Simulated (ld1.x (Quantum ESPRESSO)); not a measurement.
# An ultrasoft potential for Be, from input to tests

Aim: build the potential from the settings below, then test how well it stands in for the atom: other configurations, scattering, ghost states and the plane-wave cutoff that it needs.

Method: ld1.x (Quantum ESPRESSO) 7.5, PBE, scalar-relativistic.

### Step 1. The atom and the settings

Typed settings, in words:

- element: beryllium (Be, Z = 4)
- type: ultrasoft
- frozen core: [He]
- valence charge: 2
- reference configuration: 2s2 2p0
- partial waves: 2s (bound): rcut 1.50, rcutus 1.80 bohr; 2s channel at 2.9 Ry: rcut 1.50, rcutus 1.80 bohr; 2p (bound, empty): rcut 3.95, rcutus 4.65 bohr; 2p channel at 0.6 Ry: rcut 3.95, rcutus 4.65 bohr; 3d channel at -0.2 Ry: rcut 3.55, rcutus 3.98 bohr; 3d channel at 2.1 Ry: rcut 3.55, rcutus 3.98 bohr
- local potential: all-electron potential smoothed inside 2.05 bohr (lloc = -1)
- core correction: not asked for
- augmentation charge: PSQ, radius 1.25 bohr

### Step 2. Generating the potential

Be.in reads:

```
 &input
   title='Be', zed=4., rel=1, dft='PBE', iswitch=3,
   config='[He] 2s2 2p0 3d-2',
   nld=3, rlderiv=5.05, eminld=-2.0, emaxld=5.0, deld=0.02
 /
 &inputp
   pseudotype=3, tm=.true., lloc=-1, rcloc=2.05,
   nlcc=.false.,
   which_augfun='PSQ', rmatch_augfun=1.25,
   file_pseudopw='Be.UPF', file_wfcaegen='ae.wfc', file_wfcncgen='nc.wfc', file_beta='beta', file_chi='chi', file_wfcusgen='us.wfc'
 /
6
2S  1  0   2.00   0.00  1.50  1.80  0.0
2S  1  0   0.00   2.90  1.50  1.80  0.0
2P  2  1   0.00   0.00  3.95  4.65  0.0
2P  2  1   0.00   0.60  3.95  4.65  0.0
3D  3  2  -2.00  -0.20  3.55  3.98  0.0
3D  3  2  -2.00   2.10  3.55  3.98  0.0
 &test
   configts(1)='2s2 2p0'
 /
```

The run is started by

```sh
ld1.x < Be.in > Be.out
```

Output in Be.out (without the banner and most projector matrices):

```text
     Program LD1 v.7.5
     --------------------------- All-electron run ----------------------------

     Be
     scalar relativistic calculation

     atomic number is  4.00
     dft =PBE   lsd =0 sic =0 latt =0  beta=0.20 tr2=1.0E-14
     Exchange-correlation= PBE
                           (   1   4   3   4   0   0   0)
     mesh =1041 r(mesh) = 100.85720 a.u. xmin = -7.00 dx = 0.01250
     1 Ry =  13.60569312 eV, c = 137.03599908

     n l     nl                  e(Ry)          e(Ha)          e(eV)
     1 0     1S 1( 2.00)        -7.8065        -3.9033      -106.2130
     2 0     2S 1( 2.00)        -0.4123        -0.2062        -5.6098
     2 1     2P 1( 0.00)        -0.1484        -0.0742        -2.0185

     final scf error:  5.8E-15 reached in  21 iterations

     Etot =     -29.265949 Ry,     -14.632974 Ha,    -398.183518 eV

     Ekin =      29.133169 Ry,      14.566584 Ha,     396.376955 eV
     Encl =     -67.300390 Ry,     -33.650195 Ha,    -915.668457 eV
     Eh   =      14.340977 Ry,       7.170488 Ha,     195.118930 eV
     Exc  =      -5.439704 Ry,      -2.719852 Ha,     -74.010946 eV

     normalization and overlap integrals

     s(1S/1S) =  1.000000  <r> =   0.4208  <r2> =    0.2416  r(max) =   0.2661
     s(2S/2S) =  1.000000  <r> =   2.6034  <r2> =    8.1460  r(max) =   2.0415
     s(2P/2P) =  1.000000  <r> =   3.2186  <r2> =   13.2412  r(max) =   2.2846

     ------------------------ End of All-electron run ------------------------

     --------------------- Generating US pseudopotential ---------------------

      Generating local potential from pseudized AE potential:
      Matching radius rcloc =   2.0500

      Local pseudo, rcloc= 2.042 Estimated cut-off energy=     5.63 Ry
      Wfc-us  2S rcutus= 1.802  Estimated cut-off energy=    13.30 Ry
      Wfc-us  2S rcutus= 1.802  Estimated cut-off energy=    22.04 Ry
      Wfc-us  2P rcutus= 4.659  Estimated cut-off energy=     3.70 Ry
      Wfc-us  2P rcutus= 4.659  Estimated cut-off energy=     3.44 Ry
      Wfc-us  3D rcutus= 4.010  Estimated cut-off energy=    13.63 Ry
      Wfc-us  3D rcutus= 4.010  Estimated cut-off energy=    13.60 Ry

     Q pseudized with Bessel functions
     Expected ecutrho=     236.0125 due to l1=  2   l2=  2

     ------------------- End of pseudopotential generation -------------------

     [... the all-electron block is printed once more ...]


     Computing logarithmic derivative in   5.05296
     Computing logarithmic derivative in   5.05296
     Computing the partial wave expansion
     R is outside the sphere for l=    0 j= 0.00
     R is outside the sphere for l=    0 j= 0.00
     R is outside the sphere for l=    1 j= 0.00
     R is outside the sphere for l=    1 j= 0.00
     R is outside the sphere for l=    2 j= 0.00
     R is outside the sphere for l=    2 j= 0.00

     ---------------------- Testing the pseudopotential ----------------------

     Be
     scalar relativistic calculation

     atomic number is  4.00   valence charge is  2.00
     dft =PBE   lsd =0 sic =0 latt =0  beta=0.20 tr2=1.0E-14
     mesh =1041 r(mesh) = 100.85720 xmin = -7.00 dx = 0.01250

     n l     nl             e AE (Ry)        e PS (Ry)    De AE-PS (Ry)
     1 0     2S   1( 2.00)       -0.41231       -0.41231        0.00000
     2 1     2P   1( 0.00)       -0.14836       -0.14836        0.00000

     eps = 3.7E-16  iter =  3

     Etot =     -29.265949 Ry,     -14.632974 Ha,    -398.183518 eV
     Etotps =    -1.999409 Ry,      -0.999705 Ha,     -27.203348 eV

     Ekin =       0.620014 Ry,       0.310007 Ha,       8.435722 eV
     Encl =      -3.629642 Ry,      -1.814821 Ha,     -49.383795 eV
     Ehrt =       1.394431 Ry,       0.697216 Ha,      18.972206 eV
     Ecxc =      -0.766973 Ry,      -0.383487 Ha,     -10.435201 eV
     Epseu=       0.382760 Ry,       0.191380 Ha,       5.207721 eV

     ---------------------- End of pseudopotential test ----------------------
```

It took 0.89 s on 1 thread of Neoverse-V1, shared host. This counts the later configuration tests of the new file too.

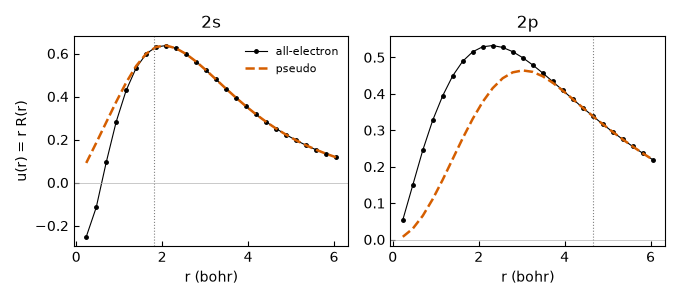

All-electron and pseudo partial waves (2s, 2p), with the matching radii dotted. The curves join 26 sampled radii.

### Step 3. Configuration tests

Be.test.in reads:

```
 &input
   title='Be', zed=4., rel=1, dft='PBE', iswitch=2,
   config='[He] 2s2 2p0 3d-2'
 /
 &test
   file_pseudo='Be.UPF', nconf=6,
   configts(1)='2s2 2p0',
   configts(2)='2s1 2p0',
   configts(3)='2s1.5 2p0',
   configts(4)='2s1 2p1',
   configts(5)='2s0 2p1',
   configts(6)='2s0 2p2'
 /
```

The run is started by

```sh
ld1.x < Be.test.in > Be.test.out
```

Be.test.out, the pseudopotential blocks:

```text
     ---------------------- Testing the pseudopotential ----------------------

     Be
     scalar relativistic calculation

     atomic number is  4.00   valence charge is  2.00
     dft =PBE   lsd =0 sic =0 latt =0  beta=0.20 tr2=1.0E-14
     mesh =1041 r(mesh) = 100.85720 xmin = -7.00 dx = 0.01250

     n l     nl             e AE (Ry)        e PS (Ry)    De AE-PS (Ry)
     1 0     2S   1( 2.00)       -0.41231       -0.41231        0.00000
     2 1     2P   1( 0.00)       -0.14836       -0.14836        0.00000

     eps = 3.8E-16  iter =  3

     Etot =     -29.265949 Ry,     -14.632974 Ha,    -398.183519 eV
     Etotps =    -1.999409 Ry,      -0.999705 Ha,     -27.203348 eV

     Ekin =       0.620014 Ry,       0.310007 Ha,       8.435722 eV
     Encl =      -3.629642 Ry,      -1.814821 Ha,     -49.383795 eV
     Ehrt =       1.394431 Ry,       0.697216 Ha,      18.972206 eV
     Ecxc =      -0.766973 Ry,      -0.383487 Ha,     -10.435201 eV
     Epseu=       0.382760 Ry,       0.191380 Ha,       5.207721 eV

     ---------------------- End of pseudopotential test ----------------------

     ---------------------- Testing the pseudopotential ----------------------

     Be
     scalar relativistic calculation

     atomic number is  4.00   valence charge is  2.00
     dft =PBE   lsd =0 sic =0 latt =0  beta=0.20 tr2=1.0E-14
     mesh =1041 r(mesh) = 100.85720 xmin = -7.00 dx = 0.01250

     n l     nl             e AE (Ry)        e PS (Ry)    De AE-PS (Ry)
     1 0     2S   1( 1.00)       -1.00697       -1.00499       -0.00198
     2 1     2P   1( 0.00)       -0.71855       -0.71435       -0.00420

     eps = 1.2E-15  iter = 18

     Etot =     -28.563987 Ry,     -14.281994 Ha,    -388.632847 eV
     Etotps =    -1.297998 Ry,      -0.648999 Ha,     -17.660165 eV
     dEtot_ae =       0.701961 Ry
     dEtot_ps =       0.701411 Ry,   Delta E=       0.000550 Ry

     Ekin =       0.405278 Ry,       0.202639 Ha,       5.514089 eV
     Encl =      -1.994402 Ry,      -0.997201 Ha,     -27.135223 eV
     Ehrt =       0.392681 Ry,       0.196340 Ha,       5.342692 eV
     Ecxc =      -0.353541 Ry,      -0.176771 Ha,      -4.810171 eV
     Epseu=       0.251986 Ry,       0.125993 Ha,       3.428448 eV

     ---------------------- End of pseudopotential test ----------------------

     ---------------------- Testing the pseudopotential ----------------------

     Be
     scalar relativistic calculation

     atomic number is  4.00   valence charge is  2.00
     dft =PBE   lsd =0 sic =0 latt =0  beta=0.20 tr2=1.0E-14
     mesh =1041 r(mesh) = 100.85720 xmin = -7.00 dx = 0.01250

     n l     nl             e AE (Ry)        e PS (Ry)    De AE-PS (Ry)
     1 0     2S   1( 1.50)       -0.69809       -0.69773       -0.00035
     2 1     2P   1( 0.00)       -0.41669       -0.41595       -0.00074

     eps = 1.8E-15  iter = 11

     Etot =     -28.989532 Ry,     -14.494766 Ha,    -394.422676 eV
     Etotps =    -1.723054 Ry,      -0.861527 Ha,     -23.443337 eV
     dEtot_ae =       0.276417 Ry
     dEtot_ps =       0.276356 Ry,   Delta E=       0.000061 Ry

     Ekin =       0.537208 Ry,       0.268604 Ha,       7.309081 eV
     Encl =      -2.864736 Ry,      -1.432368 Ha,     -38.976720 eV
     Ehrt =       0.836903 Ry,       0.418451 Ha,      11.386639 eV
     Ecxc =      -0.564281 Ry,      -0.282140 Ha,      -7.677429 eV
     Epseu=       0.331853 Ry,       0.165927 Ha,       4.515092 eV

     ---------------------- End of pseudopotential test ----------------------

     ---------------------- Testing the pseudopotential ----------------------

     Be
     scalar relativistic calculation

     atomic number is  4.00   valence charge is  2.00
     dft =PBE   lsd =0 sic =0 latt =0  beta=0.20 tr2=1.0E-14
     mesh =1041 r(mesh) = 100.85720 xmin = -7.00 dx = 0.01250

     n l     nl             e AE (Ry)        e PS (Ry)    De AE-PS (Ry)
     1 0     2S   1( 1.00)       -0.45311       -0.45078       -0.00233
     2 1     2P   1( 1.00)       -0.18631       -0.18802        0.00171

     eps = 9.9E-16  iter = 16

     Etot =     -29.000445 Ry,     -14.500222 Ha,    -394.571149 eV
     Etotps =    -1.735751 Ry,      -0.867875 Ha,     -23.616089 eV
     dEtot_ae =       0.265504 Ry
     dEtot_ps =       0.263659 Ry,   Delta E=       0.001846 Ry

     Ekin =       0.617770 Ry,       0.308885 Ha,       8.405184 eV
     Encl =      -3.499352 Ry,      -1.749676 Ha,     -47.611112 eV
     Ehrt =       1.302089 Ry,       0.651045 Ha,      17.715824 eV
     Ecxc =      -0.711044 Ry,      -0.355522 Ha,      -9.674243 eV
     Epseu=       0.554787 Ry,       0.277393 Ha,       7.548257 eV

     ---------------------- End of pseudopotential test ----------------------

     ---------------------- Testing the pseudopotential ----------------------

     Be
     scalar relativistic calculation

     atomic number is  4.00   valence charge is  2.00
     dft =PBE   lsd =0 sic =0 latt =0  beta=0.20 tr2=1.0E-14
     mesh =1041 r(mesh) = 100.85720 xmin = -7.00 dx = 0.01250

     n l     nl             e AE (Ry)        e PS (Ry)    De AE-PS (Ry)
     1 0     2S   1( 0.00)       -1.01051       -1.00858       -0.00193
     2 1     2P   1( 1.00)       -0.72432       -0.73032        0.00600  !

     eps = 4.1E-16  iter = 10

     Etot =     -28.276661 Ry,     -14.138331 Ha,    -384.723579 eV
     Etotps =    -1.014235 Ry,      -0.507117 Ha,     -13.799367 eV
     dEtot_ae =       0.989287 Ry
     dEtot_ps =       0.985174 Ry,   Delta E=       0.004113 Ry

     Ekin =       0.306206 Ry,       0.153103 Ha,       4.166140 eV
     Encl =      -1.998111 Ry,      -0.999055 Ha,     -27.185683 eV
     Ehrt =       0.379520 Ry,       0.189760 Ha,       5.163632 eV
     Ecxc =      -0.334938 Ry,      -0.167469 Ha,      -4.557067 eV
     Epseu=       0.633089 Ry,       0.316544 Ha,       8.613611 eV

     ---------------------- End of pseudopotential test ----------------------

     ---------------------- Testing the pseudopotential ----------------------

     Be
     scalar relativistic calculation

     atomic number is  4.00   valence charge is  2.00
     dft =PBE   lsd =0 sic =0 latt =0  beta=0.20 tr2=1.0E-14
     mesh =1041 r(mesh) = 100.85720 xmin = -7.00 dx = 0.01250

     n l     nl             e AE (Ry)        e PS (Ry)    De AE-PS (Ry)
     1 0     2S   1( 0.00)       -0.48384       -0.47734       -0.00649  !
     2 1     2P   1( 2.00)       -0.21601       -0.21676        0.00075

     eps = 2.3E-16  iter = 10

     Etot =     -28.732990 Ry,     -14.366495 Ha,    -390.932239 eV
     Etotps =    -1.474102 Ry,      -0.737051 Ha,     -20.056180 eV
     dEtot_ae =       0.532959 Ry
     dEtot_ps =       0.525307 Ry,   Delta E=       0.007652 Ry

     Ekin =       0.604933 Ry,       0.302466 Ha,       8.230531 eV
     Encl =      -3.405269 Ry,      -1.702635 Ha,     -46.331046 eV
     Ehrt =       1.235987 Ry,       0.617993 Ha,      16.816458 eV
     Ecxc =      -0.673993 Ry,      -0.336996 Ha,      -9.170136 eV
     Epseu=       0.764240 Ry,       0.382120 Ha,      10.398013 eV

     ---------------------- End of pseudopotential test ----------------------
```

Energies count from the reference configuration 2s2 2p0; the error is all-electron less pseudo.

```tsv
valence configuration	charge	ΔE all-electron (eV)	error AE − PS (meV)
2s1 2p0	+1	9.551	+7.5
2s1.5 2p0	+0.5	3.761	+0.8
2s1 2p1	0	3.612	+25
2s0 2p1	+1	13.460	+56
2s0 2p2	0	7.251	+104
```

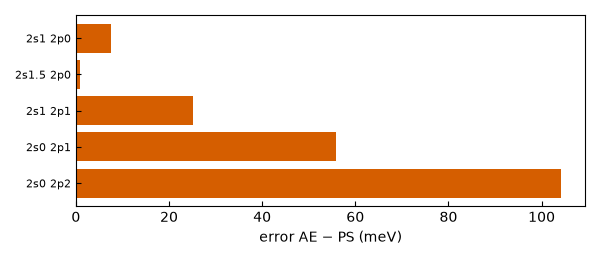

Error of the potential in each test configuration.

### Step 4. Scattering by logarithmic derivatives

Taken from the files of the generation run. The phase is arctan(r·u′/u) with u = r·R, unwrapped, with energies in Ry. A pole is an energy at which the radial function vanishes at the test radius. The pseudo phase is shifted by a multiple of π to meet the all-electron one at the reference energy. Levels narrower than the energy grid can be missing from the poles. Left out: d, where the overlap operator is not positive , so their phases aren't trusted. The last column is the largest difference on the grid between −1 and +1 Ry.

| channel | radius (bohr) | reference (Ry) | poles AE | poles PS | window around the reference with phases within 0.05 rad (Ry) | largest difference near zero (rad) |
| --- | --- | --- | --- | --- | --- | --- |
| s | 5.05 | -0.41 | -0.36, 1.09, 3.38 | -0.36, 1.09, 3.38 | below 4.8 | 0.000 |
| p | 5.05 | -0.15 | -0.05, 1.19, 3.23 | -0.05, 1.16, 3.08 | below 1.5 | 0.006 |

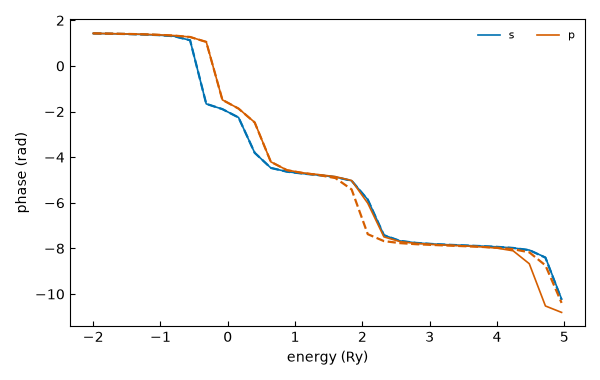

Phases by channel: all-electron solid, pseudo dashed.

### Step 5. Plane-wave convergence, by spherical Bessel functions

This step uses the generator's waves and projectors in a separate script. Basis: spherical Bessel functions vanishing at 20 bohr, q² up to the cutoff; potential fixed at the reference.

No cutoffs are read. The overlap operator is not positive in d (lowest eigenvalue -0.021), so the test is not defined there. The ghost test is not conclusive.

### Step 6. Results

```
                                                quantity                  value
                                                 cutoffs         not determined
                                            bound ghosts         not determined
                            largest test error (AE − PS)  +104 meV, for 2s0 2p2
largest phase difference near zero energy, channels read              0.006 rad
         lowest eigenvalue of the overlap (Bessel basis)             -0.021 (d)
               density cutoff estimated by the generator                 236 Ry
```

**Reading.** The overlap operator is not positive definite in d, so a plane-wave run would break down once the basis is large enough. The worst unpolarised test, 2s0 2p2, is off by 104 meV on 7.3 eV; by total energies transferability rates as poor. No cutoffs are read. Ghosts could not be judged. Near zero energy the phases of the channels with partial waves that could be evaluated agree within 0.006 rad.
